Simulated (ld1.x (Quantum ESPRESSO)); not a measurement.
**Ga: generating and testing a PAW potential**

Task: generate the file, and judge it by its errors in other configurations, its logarithmic derivatives, its ghosts and its cutoff.

The numbers are computed with ld1.x (Quantum ESPRESSO) 7.5 (LDA (PW92), scalar-relativistic, spin-unpolarised reference atom).

### Step 1. The design

The settings as typed:

* element: gallium (Ga, Z = 31)
* type: PAW
* frozen core: [Ne]
* valence charge: 21
* reference configuration: 3s2 3p6 3d10 4s2 4p1
* partial waves: 3s (bound): rcut 0.90, rcutus 1.05 bohr; 4s (bound): rcut 0.90, rcutus 1.05 bohr; 3p (bound): rcut 0.95, rcutus 1.15 bohr; 4p (bound): rcut 0.95, rcutus 1.15 bohr; 3d (bound): rcut 0.60, rcutus 0.80 bohr; 3d channel at 1.8 Ry: rcut 0.60, rcutus 0.80 bohr
* local potential: all-electron potential smoothed inside 1.00 bohr (lloc = -1)
* core correction: Bessel-smoothed model core inside 0.50 bohr
* augmentation charge: BESSEL, radius 0.55 bohr

### Step 2. Generating the potential

Ga.in reads:

```
 &input
   title='Ga', zed=31., rel=1, dft='PW', iswitch=3,
   config='[Ar] 3d10 4s2 4p1',
   nld=3, rlderiv=1.25, eminld=-13.0, emaxld=5.0, deld=0.04
 /
 &inputp
   pseudotype=3, lpaw=.true., tm=.true., lloc=-1, rcloc=1.00,
   nlcc=.true., new_core_ps=.true., rcore=0.50,
   which_augfun='BESSEL', rmatch_augfun=0.55,
   file_pseudopw='Ga.UPF', file_wfcaegen='ae.wfc', file_wfcncgen='nc.wfc', file_beta='beta', file_chi='chi', file_wfcusgen='us.wfc'
 /
6
3S  1  0   2.00   0.00  0.90  1.05  0.0
4S  2  0   2.00   0.00  0.90  1.05  0.0
3P  2  1   6.00   0.00  0.95  1.15  0.0
4P  3  1   1.00   0.00  0.95  1.15  0.0
3D  3  2  10.00   0.00  0.60  0.80  0.0
3D  3  2   0.00   1.80  0.60  0.80  0.0
 &test
   configts(1)='3s2 3p6 3d10 4s2 4p1'
 /
```

Command:

```
$ ld1.x < Ga.in > Ga.out
```

Output in Ga.out (without the banner and most projector matrices):

```text
     Program LD1 v.7.5
     --------------------------- All-electron run ----------------------------

     Ga
     scalar relativistic calculation

     atomic number is 31.00
     dft =PW   lsd =0 sic =0 latt =0  beta=0.20 tr2=1.0E-14
     Exchange-correlation= PW
                           (   1   4   0   0   0   0   0)
     mesh =1205 r(mesh) = 101.09016 a.u. xmin = -7.00 dx = 0.01250
     1 Ry =  13.60569312 eV, c = 137.03599908

     n l     nl                  e(Ry)          e(Ha)          e(eV)
     1 0     1S 1( 2.00)      -750.4709      -375.2355    -10210.6771
     2 0     2S 1( 2.00)       -92.6127       -46.3063     -1260.0596
     2 1     2P 1( 6.00)       -80.7168       -40.3584     -1098.2081
     3 0     3S 1( 2.00)       -10.8363        -5.4181      -147.4352
     3 1     3P 1( 6.00)        -7.2513        -3.6257       -98.6593
     3 2     3D 1(10.00)        -1.4264        -0.7132       -19.4071
     4 0     4S 1( 2.00)        -0.6740        -0.3370        -9.1703
     4 1     4P 1( 1.00)        -0.2009        -0.1004        -2.7331

     final scf error:  1.6E-15 reached in  29 iterations

     Etot =   -3882.243583 Ry,   -1941.121791 Ha,  -52820.614817 eV

     Ekin =    3946.704062 Ry,    1973.352031 Ha,   53697.644309 eV
     Encl =   -9361.625946 Ry,   -4680.812973 Ha, -127371.409759 eV
     Eh   =    1677.888875 Ry,     838.944438 Ha,   22828.841128 eV
     Exc  =    -145.210573 Ry,     -72.605287 Ha,   -1975.690495 eV

     normalization and overlap integrals

     s(1S/1S) =  1.000000  <r> =   0.0487  <r2> =    0.0032  r(max) =   0.0319
     s(2S/2S) =  1.000000  <r> =   0.2182  <r2> =    0.0562  r(max) =   0.1833
     s(2P/2P) =  1.000000  <r> =   0.1909  <r2> =    0.0447  r(max) =   0.1464
     s(3S/3S) =  1.000000  <r> =   0.6531  <r2> =    0.4929  r(max) =   0.5647
     s(3P/3P) =  1.000000  <r> =   0.6800  <r2> =    0.5460  r(max) =   0.5647
     s(3D/3D) =  1.000000  <r> =   0.8111  <r2> =    0.8645  r(max) =   0.5305
     s(4S/4S) =  1.000000  <r> =   2.3302  <r2> =    6.3244  r(max) =   1.8748
     s(4P/4P) =  1.000000  <r> =   3.3751  <r2> =   13.7520  r(max) =   2.5307

     ------------------------ End of All-electron run ------------------------

     --------------------- Generating PAW atomic setup --------------------

      Generating local potential from pseudized AE potential:
      Matching radius rcloc =   1.0000

      Local pseudo, rcloc= 0.991 Estimated cut-off energy=    25.15 Ry

      Computing core charge for nlcc:

       r > 0.50 : true rho core
      Core charge pseudized with two Bessel functions
      Integrated core pseudo-charge :   2.01
      Wfc-us  3S rcutus= 1.042  Estimated cut-off energy=    49.41 Ry
      Wfc-us  4S rcutus= 1.042  Estimated cut-off energy=   100.04 Ry
      Wfc-us  3P rcutus= 1.151  Estimated cut-off energy=    63.82 Ry
      Wfc-us  4P rcutus= 1.151  Estimated cut-off energy=   120.01 Ry
      Wfc-us  3D rcutus= 0.791  Estimated cut-off energy=   181.72 Ry
      Wfc-us  3D rcutus= 0.791  Estimated cut-off energy=   197.57 Ry

     Required augmentation: BESSEL   radius:    0.550000
     Suggested rho cutoff for augmentation: 327.33 Ry

     Estimated PAW energy = -612.453061 Ryd

     The PAW screened D coefficients
     9.32976     4.44658     0.00000     0.00000     0.00000     0.00000
     4.44658     1.56497     0.00000     0.00000     0.00000     0.00000
     0.00000     0.00000    -3.80746     0.21779     0.00000     0.00000
     0.00000     0.00000     0.21779    -0.22785     0.00000     0.00000
     0.00000     0.00000     0.00000     0.00000    -5.48673    -3.68030
     0.00000     0.00000     0.00000     0.00000    -3.68030    -2.44037

     The PAW descreened D coefficients (US)
    -1.39706    -2.14970     0.00000     0.00000     0.00000     0.00000
    -2.14970    -1.57422     0.00000     0.00000     0.00000     0.00000
     0.00000     0.00000     8.61419    -2.18601     0.00000     0.00000
     0.00000     0.00000    -2.18601    -2.27824     0.00000     0.00000
     0.00000     0.00000     0.00000     0.00000     0.24406     0.65695
     0.00000     0.00000     0.00000     0.00000     0.65695     0.83209

     ------------------- End of pseudopotential generation -------------------

     [... the all-electron block is printed once more ...]


     Computing logarithmic derivative in   1.24892
     Computing logarithmic derivative in   1.24892
     Computing the partial wave expansion
     R is outside the sphere for l=    0 j= 0.00
     R is outside the sphere for l=    0 j= 0.00
     R is outside the sphere for l=    1 j= 0.00
     R is outside the sphere for l=    1 j= 0.00
     R is outside the sphere for l=    2 j= 0.00
     R is outside the sphere for l=    2 j= 0.00

     ---------------------- Testing the pseudopotential ----------------------

     Ga
     scalar relativistic calculation

     atomic number is 31.00   valence charge is 21.00
     dft = SLA  PW   NOGX NOGC   lsd =0 sic =0 latt =0  beta=0.20 tr2=1.0E-14
     mesh =1205 r(mesh) = 101.09016 xmin = -7.00 dx = 0.01250

     n l     nl             e AE (Ry)        e PS (Ry)    De AE-PS (Ry)
     1 0     3S   1( 2.00)      -10.83629      -10.83618       -0.00011
     2 1     3P   1( 6.00)       -7.25132       -7.25121       -0.00012
     3 2     3D   1(10.00)       -1.42640       -1.42632       -0.00007
     2 0     4S   1( 2.00)       -0.67400       -0.67398       -0.00002
     3 1     4P   1( 1.00)       -0.20088       -0.20087       -0.00001

     eps = 9.7E-15  iter =  9

     Etot =   -3882.243583 Ry,   -1941.121791 Ha,  -52820.614817 eV
     Etotps =  -612.453161 Ry,    -306.226581 Ha,   -8332.849761 eV

     Ekin =     573.180865 Ry,     286.590432 Ha,    7798.522950 eV
     Encl =   -1491.997624 Ry,    -745.998812 Ha,  -20299.661811 eV
     Ehrt =     451.574543 Ry,     225.787272 Ha,    6143.984658 eV
     Ecxc =    -145.210945 Ry,     -72.605473 Ha,   -1975.695558 eV
     (Ecc =      -6.093989 Ry,      -3.046995 Ha,     -82.912947 eV)

     ---------------------- End of pseudopotential test ----------------------
```

Wall time 2.4 s (1 thread of Neoverse-V1, shared host). (Generation and the later configuration tests together.)

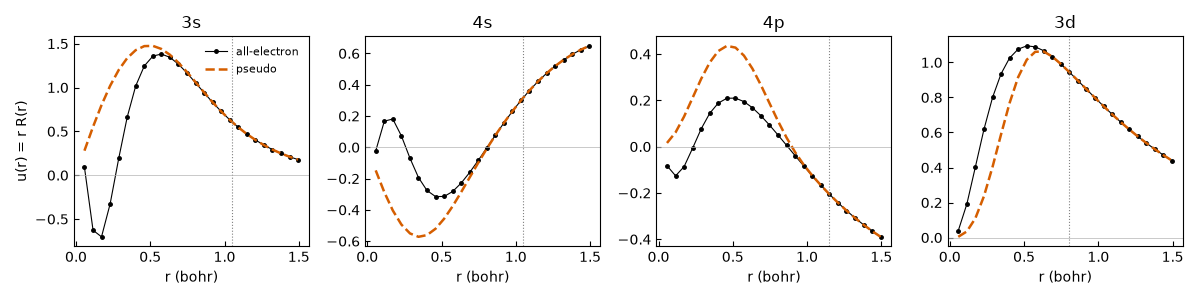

All-electron and pseudo partial waves (3s, 4s, 4p, 3d), with the matching radii dotted. The curves join 26 sampled radii, too few to resolve the innermost nodes.

[end of part 1 of 2]
